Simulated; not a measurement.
**CH5B (BH2Me): methods side by side**

CH5B: 7 atoms, total charge 0, spin state singlet. SMILES: `[H]B([H])C`. Geometry: relaxed at GFN2-xTB.

Quantity: the electronic atomisation energy, in eV. The values are calculated. Electronic energies at fixed atoms, without zero-point motion or spin-orbit coupling.

| level | kind | program | value (eV) | less FCI/STO-3G | CPU time (all runs) |
| --- | --- | --- | --- | --- | --- |
| BLYP/STO-3G | GGA | unnamed code | 32.11 | +3.69 | 1.8 s |
| PBE/STO-3G | GGA | unnamed code | 32.71 | +4.29 | 1.3 s |
| B2PLYP/STO-3G | double hybrid | unnamed code | 31.04 | +2.62 | 1.3 s |
| RPA@PBE/STO-3G | RPA | unnamed code | 27.95 | -0.47 | 1.8 s |
| BCCD(T)/STO-3G | coupled cluster or CI | unnamed code | 28.41 | -0.01 | 0.31 s |
| CCSD/STO-3G | coupled cluster or CI | unnamed code | 28.39 | -0.03 | 0.22 s |
| CCSDTQ/STO-3G | coupled cluster or CI | unnamed code | 28.42 | 0.00 | 4.6 s |
| FCI/STO-3G | exact in the basis | unnamed code | 28.42 | 0.00 | 9.5 s |

FCI/STO-3G is exact within its basis and frozen core, so for wave-function methods in that basis the difference is their error; functionals converge differently with the basis, so for them it is only a difference. The values span 27.95 to 32.71 eV. All rows use very small basis sets, so none should be taken for the real molecule's value. Times are those of the runs behind each value, whatever else they computed, on shared processors: orders of magnitude only.

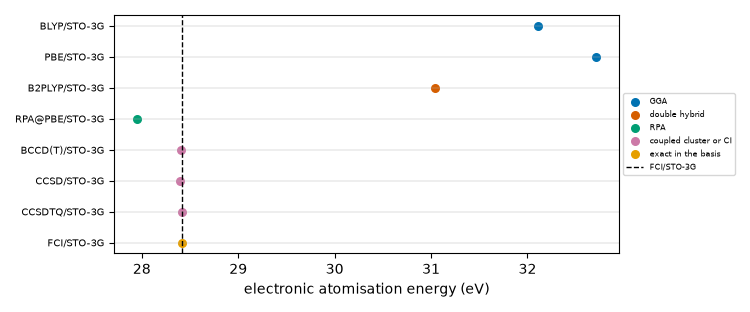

The values of the table, level by level.

Hardware for the timed runs behind this: one thread of Arm Neoverse V2. The hosts were shared, and the program was a development build.
